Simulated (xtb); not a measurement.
**SiClOF2: molecular dynamics**

- system: SiClOF2, multiplicity 2
- method: GFN1-xTB (xtb 6.7.1)

The geometry was optimised with GFN1-xTB.

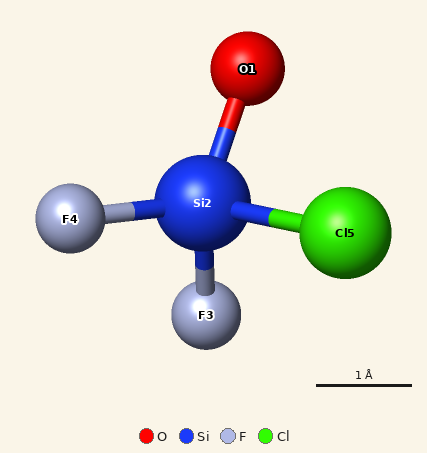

**Figure 1.** The input geometry (ball-and-stick view, seen at a tilt; atoms are numbered from 1 in the order of the input). Bond lengths as drawn: Cl–Si 2.06 Å, F–Si 1.58 Å and O–Si 1.55 Å.

Key numbers:

| quantity | value |
| --- | --- |
| outcome | finished |
| trajectory | 10 frames kept, 180 fs |
| electrons treated | 31 |
| potential energy (first step) | −21.253917 hartree |
| dispersion energy (first step) | −0.001447 hartree |
| basis functions (first step) | 32 |
| hardware | 1 thread of Intel Xeon (Granite Rapids), 16 GiB of memory available, shared host |
| wall time | 6 s |
| peak memory | 0.071 GiB |

Remarks:

The record of the run, not the program, notes: no spin polarisation: high-spin states lie too high. So short a trajectory is not equilibrated.

The input (coord):
```
$coord
     -0.439758166462      0.242905396059      2.962939385323  o
      0.201973928200     -0.272876452396      0.147341945937  si
     -0.682191130990     -2.839748139259     -1.105395296600  f
      3.008821935629      0.118032293744     -0.805949294892  f
     -1.994549232759      2.612395189205     -1.277171401328  cl
$end
```

File .CHRG:
```
0
```

File .UHF:
```
1
```

File input.inp:
```
$md
   temp=300
   time=0.2
   step=0.1
   dump=20
   hmass=1
   shake=0
   nvt=false
$end
```

Command:
```bash
xtb coord --gfn 1 --md --input input.inp | tee run.log
```

What the program printed:
```
* xtb version 6.7.1
   ID    Z sym.   atoms
    1    8 o      1
    2   14 si     2
    3    9 f      3, 4
    4   17 cl     5

           -------------------------------------------------
          |                Calculation Setup                |
           -------------------------------------------------

          program call               : xtb coord --gfn 1 --md --input input.inp
          coordinate file            : coord
          omp threads                :                     1

           -------------------------------------------------
          |                 G F N 1 - x T B                 |
           -------------------------------------------------

      * Hamiltonian:
        H0-scaling (s, p, d)           1.850000    2.250000    2.000000
        zeta-weighting                 0.000000
      * Dispersion:
        s8                             2.400000
        a1                             0.630000
        a2                             5.000000
        s9                             0.000000
      * Repulsion:
        kExp                           1.500000
        rExp                           1.000000
      * Coulomb:
        alpha                          2.000000
        third order                    atomic
        anisotropic                    false
      * Halogen bond correction:
        rad-scale                      1.300000
        damping                        0.440000

          ...................................................
          :                      SETUP                      :
          :.................................................:
          :  # basis functions                  32          :
          :  # atomic orbitals                  30          :
          :  # shells                           12          :
          :  # electrons                        31          :
          :  # halogen bonds                     1          :
          :  max. iterations                   250          :
          :  Hamiltonian                  GFN1-xTB          :
          :  restarted?                      false          :
          :  GBSA solvation                  false          :
          :  PC potential                    false          :
          :  electronic temp.          300.0000000     K    :
          :  accuracy                    1.0000000          :
          :  -> integral cutoff          0.2500000E+02      :
          :  -> integral neglect         0.1000000E-07      :
          :  -> SCF convergence          0.1000000E-05 Eh   :
          :  -> wf. convergence          0.2000000E-04 e    :
          :  Broyden damping             0.4000000          :
          :  net charge                          0          :
          :  unpaired electrons                  1          :
          ...................................................

 iter      E             dE          RMSdq      gap      omega  full diag
   1    -21.2001781 -0.212002E+02  0.101E+01    8.48       0.0  T
   2    -21.2569118 -0.567337E-01  0.561E+00    7.97       1.0  T
   3    -21.2566352  0.276567E-03  0.443E+00    9.13       1.0  T
   4    -21.3126312 -0.559960E-01  0.944E-01    8.62       1.0  T
   5    -21.3187304 -0.609919E-02  0.206E-01    8.84       1.0  T
   6    -21.3189890 -0.258661E-03  0.150E-01    8.83       1.0  T
   7    -21.3189814  0.764304E-05  0.133E-01    8.79       1.0  T
   8    -21.3190974 -0.116029E-03  0.239E-03    8.82      18.7  T
   9    -21.3190974  0.297065E-07  0.294E-03    8.81      15.2  T
  10    -21.3190975 -0.543675E-07  0.124E-04    8.82     360.9  T
  11    -21.3190975 -0.840181E-10  0.355E-05    8.82    1258.7  T

   *** convergence criteria satisfied after 11 iterations ***

         #    Occupation            Energy/Eh            Energy/eV
      -------------------------------------------------------------
         1        2.0000           -0.9716797             -26.4408
       ...           ...                  ...                  ...
        10        2.0000           -0.5466996             -14.8765
        11        2.0000           -0.5251034             -14.2888
        12        2.0000           -0.5190443             -14.1239
        13        2.0000           -0.5141594             -13.9910
        14        2.0000           -0.5105644             -13.8932
        15        2.0000           -0.5047948             -13.7362
        16        1.0000           -0.4839796             -13.1698 (HOMO)
        17                         -0.1600185              -4.3543 (LUMO)
        18                         -0.1229092              -3.3445
        19                         -0.1113138              -3.0290
        20                         -0.1052239              -2.8633
        21                         -0.1030989              -2.8055
       ...                                ...                  ...
        30                          1.2885706              35.0638
      -------------------------------------------------------------
                  HL-Gap            0.3239611 Eh            8.8154 eV
             Fermi-level           -0.4081926 Eh          -11.1075 eV

 SCC (total)                   0 d,  0 h,  0 min,  0.004 sec
 SCC setup                      ...        0 min,  0.000 sec (  1.183%)
 Dispersion                     ...        0 min,  0.000 sec (  0.398%)
 classical contributions        ...        0 min,  0.000 sec (  0.301%)
 integral evaluation            ...        0 min,  0.001 sec ( 26.261%)
 iterations                     ...        0 min,  0.001 sec ( 31.014%)
 molecular gradient             ...        0 min,  0.002 sec ( 38.879%)
 printout                       ...        0 min,  0.000 sec (  1.856%)

         :::::::::::::::::::::::::::::::::::::::::::::::::::::
         ::                     SUMMARY                     ::
         :::::::::::::::::::::::::::::::::::::::::::::::::::::
         :: total energy             -21.253916929708 Eh    ::
         :: gradient norm              0.000008660254 Eh/a0 ::
         :: HOMO-LUMO gap              8.815430417317 eV    ::
         ::.................................................::
         :: SCC energy               -21.319097455308 Eh    ::
         :: -> electrostatic           0.060758278739 Eh    ::
         :: repulsion energy           0.066627178320 Eh    ::
         :: dispersion energy         -0.001446652720 Eh    ::
         :: halogen bond corr.         0.000000000000 Eh    ::
         :: add. restraining           0.000000000000 Eh    ::
         :: total charge               0.000000000000 e     ::
         :::::::::::::::::::::::::::::::::::::::::::::::::::::

           -------------------------------------------------
          |                Property Printout                |
           -------------------------------------------------

    * Orbital Energies and Occupations

         #    Occupation            Energy/Eh            Energy/eV
      -------------------------------------------------------------
         1        2.0000           -0.9716797             -26.4408
       ...           ...                  ...                  ...
         4        2.0000           -0.7404634             -20.1490
         5        2.0000           -0.5943280             -16.1725
         6        2.0000           -0.5624923             -15.3062
         7        2.0000           -0.5596276             -15.2282
         8        2.0000           -0.5589279             -15.2092
         9        2.0000           -0.5500803             -14.9684
        10        2.0000           -0.5466996             -14.8765
        11        2.0000           -0.5251034             -14.2888
        12        2.0000           -0.5190443             -14.1239
        13        2.0000           -0.5141594             -13.9910
        14        2.0000           -0.5105644             -13.8932
        15        2.0000           -0.5047948             -13.7362
        16        1.0000           -0.4839796             -13.1698 (HOMO)
        17                         -0.1600185              -4.3543 (LUMO)
        18                         -0.1229092              -3.3445
        19                         -0.1113138              -3.0290
        20                         -0.1052239              -2.8633
        21                         -0.1030989              -2.8055
        22                         -0.0987045              -2.6859
        23                          0.0325542               0.8858
        24                          0.0387683               1.0549
        25                          0.0667960               1.8176
        26                          0.2244920               6.1087
        27                          0.3758590              10.2276
       ...                                ...                  ...
        30                          1.2885706              35.0638
      -------------------------------------------------------------
                  HL-Gap            0.3239611 Eh            8.8154 eV
             Fermi-level           -0.4081926 Eh          -11.1075 eV

  Mulliken/CM5 charges         n(s)   n(p)   n(d)
     1o    -0.39596 -0.40160   1.713  4.683  0.000
     2si    0.62717  0.53970   0.787  1.256  1.330
     3f    -0.22883 -0.20520   1.757  5.472  0.000
     4f    -0.22883 -0.20520   1.757  5.472  0.000
     5cl    0.22645  0.27230   1.920  4.863 -0.010

Wiberg/Mayer (AO) data.
largest (>0.10) Wiberg bond orders for each atom

 ---------------------------------------------------------------------------
     #   Z sym  total        # sym  WBO       # sym  WBO       # sym  WBO
 ---------------------------------------------------------------------------
     1   8 o    2.167 --     2 si   1.742     5 cl   0.355
     2  14 si   5.222 --     1 o    1.742     3 f    1.224     4 f    1.224
                             5 cl   1.032
     3   9 f    1.312 --     2 si   1.224
     4   9 f    1.312 --     2 si   1.224
     5  17 cl   1.437 --     2 si   1.032     1 o    0.355
 ---------------------------------------------------------------------------

Topologies differ in total number of bonds
Writing topology from bond orders to xtbtopo.mol

 dipole moment from electron density (au)
     X       Y       Z
  -0.4722   0.7184  -1.2755  total (Debye):    3.910

           -------------------------------------------------
          | TOTAL ENERGY              -21.253916929708 Eh   |
          | GRADIENT NORM               0.000008660254 Eh/α |
          | HOMO-LUMO GAP               8.815430417317 eV   |
           -------------------------------------------------
           -------------------------------------------------
          |               Molecular Dynamics                |
           -------------------------------------------------
 trajectories on xtb.trj or xtb.trj.<n>

 MD time /ps        :    0.20
 dt /fs             :    0.10
 SCC accuracy       :    2.00
 temperature /K     :  300.00
 max steps          :  2000
 block length (av.) :  5000
 dumpstep(trj) /fs  :   20.00   200
 dumpstep(coords)/fs: 1000.00 10000
 H atoms mass (amu) :     1
 # deg. of freedom  :    15
 SHAKE off
         time (ps)    <Epot>      Ekin   <T>   T     Etot       error
      0    0.00      0.00000   0.0143    0.    0.   -21.23967    0.0000
    200    0.02    -21.14600   0.0032  135.  133.   -21.24855    0.0001
    400    0.04    -21.19789   0.0025   99.  107.   -21.24861    0.0001
    600    0.06    -21.21586   0.0038  112.  159.   -21.24859    0.0001
    800    0.08    -21.22473   0.0009  114.   40.   -21.24857    0.0000
   1000    0.10    -21.22991   0.0015  109.   62.   -21.24859    0.0000
   1200    0.12    -21.23361   0.0023  116.   95.   -21.24855    0.0000
   1400    0.14    -21.23611   0.0012  115.   51.   -21.24852   -0.0000
   1600    0.16    -21.23793   0.0030  112.  127.   -21.24854   -0.0000
   1800    0.18    -21.23949   0.0046  115.  192.   -21.24854   -0.0000
 average properties
 Epot               :  -21.240629663981696
 Epot (accurate SCC):  -21.251243044834830
 Ekin               :   2.6923321898263903E-003
 Etot               :  -21.237937331791873
 T                  :   113.35627538154033
 normal exit of md()

------------------------------------------------------------------------
------------------------------------------------------------------------
 total:
 *  cpu-time:     0 d,  0 h,  0 min,  5.983 sec
 * ratio c/w:     1.000 speedup
 SCF:
 *  cpu-time:     0 d,  0 h,  0 min,  0.004 sec
 * ratio c/w:     1.000 speedup
 MD:
 *  cpu-time:     0 d,  0 h,  0 min,  5.976 sec
 * ratio c/w:     1.000 speedup
```

Trajectory as extended XYZ (Å, eV, eV/Å), 10 frames, from step=0 to step=9:
```
5
Properties=species:S:1:pos:R:3 step=0 time_fs=0.0 energy=-578.34854
O    -0.2327    0.1285    1.5679
Si    0.1069   -0.1444    0.0780
F    -0.3610   -1.5027   -0.5849
F     1.5922    0.0625   -0.4265
Cl   -1.0555    1.3824   -0.6758
5
Properties=species:S:1:pos:R:3 step=1 time_fs=20.0 energy=-578.28841
O    -0.3266    0.1575    1.5286
Si    0.1407   -0.1513    0.0984
F    -0.3704   -1.4880   -0.5790
F     1.5937    0.0739   -0.4858
Cl   -1.0359    1.3603   -0.6464
5
Properties=species:S:1:pos:R:3 step=2 time_fs=40.0 energy=-578.27316
O    -0.3404    0.1615    1.5610
Si    0.1313   -0.1481    0.0871
F    -0.3634   -1.5183   -0.5798
F     1.6131    0.0744   -0.4976
Cl   -1.0365    1.3720   -0.6454
5
Properties=species:S:1:pos:R:3 step=3 time_fs=60.0 energy=-578.30648
O    -0.2402    0.1189    1.5424
Si    0.1037   -0.1544    0.0636
F    -0.3206   -1.5162   -0.5556
F     1.5561    0.0539   -0.4280
Cl   -1.0522    1.4060   -0.6686
5
Properties=species:S:1:pos:R:3 step=4 time_fs=80.0 energy=-578.22894
O    -0.1633    0.0969    1.5897
Si    0.0464   -0.1281    0.0631
F    -0.3262   -1.5780   -0.5806
F     1.6043    0.0597   -0.3966
Cl   -1.0643    1.4252   -0.6930
5
Properties=species:S:1:pos:R:3 step=5 time_fs=100.0 energy=-578.24370
O    -0.1610    0.0920    1.5754
Si    0.0946   -0.1641    0.0623
F    -0.3429   -1.4975   -0.5693
F     1.5445    0.0672   -0.3810
Cl   -1.0626    1.4087   -0.7004
5
Properties=species:S:1:pos:R:3 step=6 time_fs=120.0 energy=-578.26387
O    -0.2414    0.1166    1.6044
Si    0.1057   -0.1313    0.1031
F    -0.4112   -1.5007   -0.6126
F     1.6278    0.0974   -0.4515
Cl   -1.0431    1.3572   -0.6848
5
Properties=species:S:1:pos:R:3 step=7 time_fs=140.0 energy=-578.23432
O    -0.2838    0.1265    1.5459
Si    0.1592   -0.1548    0.1077
F    -0.4114   -1.4164   -0.5909
F     1.5773    0.0868   -0.4571
Cl   -1.0391    1.3319   -0.6706
5
Properties=species:S:1:pos:R:3 step=8 time_fs=160.0 energy=-578.28418
O    -0.2781    0.1405    1.5958
Si    0.1340   -0.1392    0.0945
F    -0.3996   -1.4796   -0.6114
F     1.6347    0.0672   -0.4573
Cl   -1.0588    1.3576   -0.6716
5
Properties=species:S:1:pos:R:3 step=9 time_fs=180.0 energy=-578.32658
O    -0.1983    0.1262    1.5513
Si    0.0969   -0.1396    0.0683
F    -0.3355   -1.5065   -0.5899
F     1.5939    0.0293   -0.3962
Cl   -1.0779    1.3990   -0.6750
```

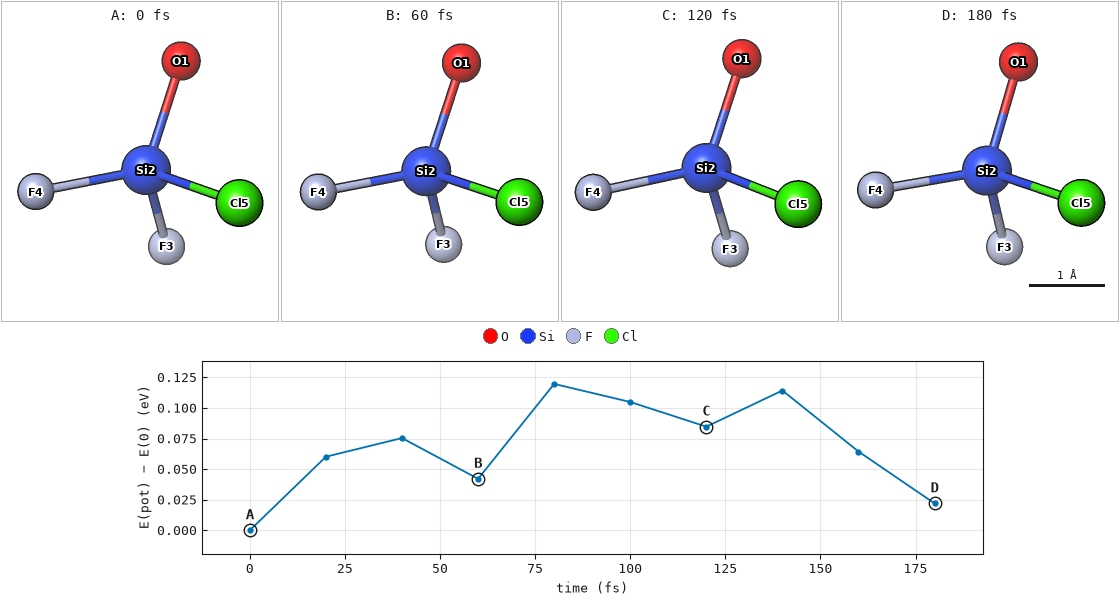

**Figure 2.** Frames of the molecular dynamics (ball-and-stick, seen at a tilt) above the curves, on which the letters mark them. The trajectory kept here has 10 frames over 180 fs. The potential energy ends 0.022 eV above its first value. After an unweighted best fit of the last frame on the first, the root-mean-square displacement is 0.03 Å.
